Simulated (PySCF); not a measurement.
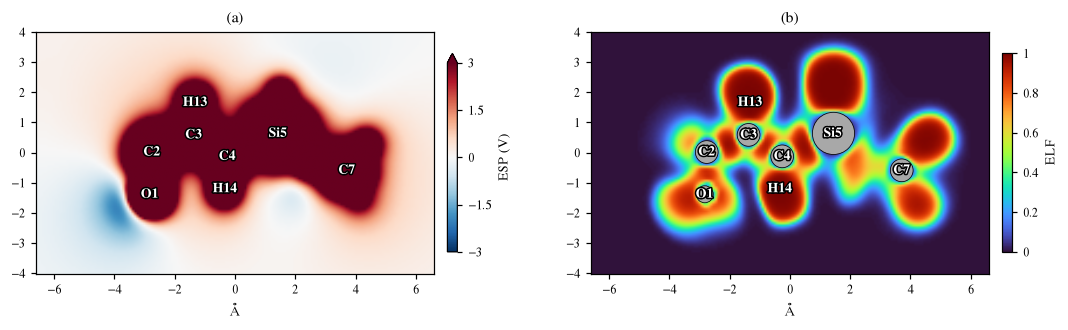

Figure. C5H10O2SSi. (a) molecular electrostatic potential; (b) ELF on the plane of atoms O1, C2 and C3. Grey discs cover the atomic cores in the ELF map.

Geometry: GFN2-xTB.

Theory: PBE0/pcSseg-1, SCF density, gas phase, non-relativistic (PySCF).

The calculation's input:

```
{"job": {"kind": "nmr", "xc": "PBE0", "basis": "pcSseg-1"}, "charge": 0, "multiplicity": 1}
O      3.278407    -0.794261    -1.481070
C      3.402816    -0.743167    -0.085184
C      2.153780    -0.349271     0.647407
C      0.969514    -0.156655     0.083029
Si    -0.550637     0.338434     1.043652
O     -1.419846     1.354927     0.109381
C     -2.805439     1.171033     0.089780
C     -3.136042    -0.313264     0.058117
S     -2.075614    -1.173128     1.268168
H      2.949816     0.057149    -1.791758
H      4.213482    -0.055458     0.209476
H      3.700440    -1.750865     0.224134
H      2.285885    -0.216551     1.711668
H      0.876254    -0.324148    -0.984900
H     -0.309631     0.898597     2.367342
H     -3.244586     1.631006     0.982356
H     -3.198962     1.672895    -0.799237
H     -4.173583    -0.499252     0.323771
H     -2.925858    -0.738771    -0.922938
```

Launched as:

```sh
OMP_NUM_THREADS=1 python probes_run.py task.json out
```

> Read the bonding off the picture.

- The section cuts through O, C, Si and H sites.
- C–C (1.33 Å): the ELF peaks at about 0.90 between the atoms; a short, multiple covalent bond.
- C–O (1.40 Å): the ELF peaks at about 0.90 between the atoms: a shared but strongly polarised pair.
- C–Si (1.87 Å): the ELF peaks at about 0.95 between the atoms, as expected for a shared electron pair.
- The ELF also peaks beside O1, away from the bonds: lone-pair regions.
- Outside the dense part of the molecule the potential is most negative (−2.0 V) near O1.

The PBE0/pcSseg-1 NMR shielding run behind this (19 atoms in its input) needed 95 s (wall time) on one thread of Arm Neoverse N1, with a peak memory of 1 GiB. The host was shared with other jobs.
